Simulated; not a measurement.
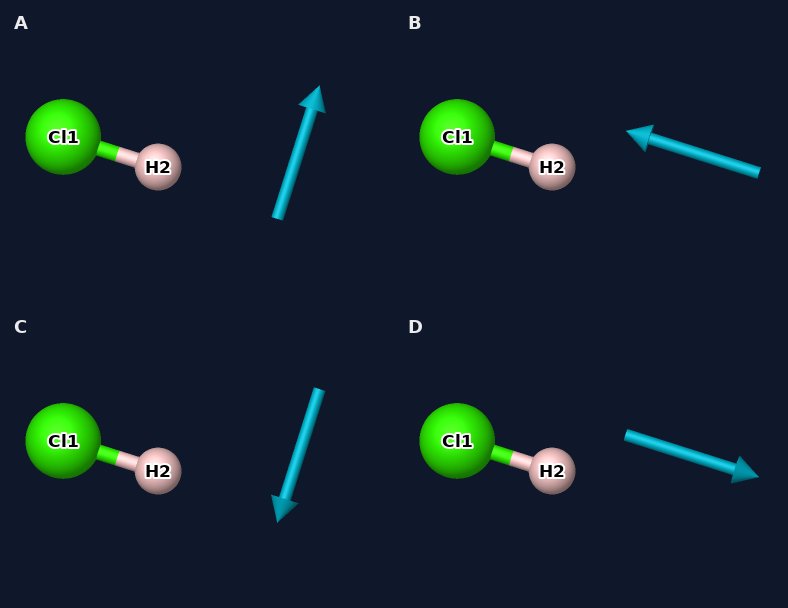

The same molecule four times, each with an arrow. The geometry was computed by an optimisation with PBE0-D4/def2-TZVP. Method: RKS PBE0-D4/def2-TZVP.

Which arrow points along the dipole moment, from the negative to the positive end?

Answer. D. The dipole moment is 1.26 D; it points from the side of Cl1 to the side of H2 (the outermost atoms at the two ends).

Time and hardware: the PBE0-D4/def2-TZVP relaxation behind this (2 atoms in its input) needed 1.3 s of wall time on 4 threads of AMD EPYC. The host was shared with other jobs. The program was a development build.
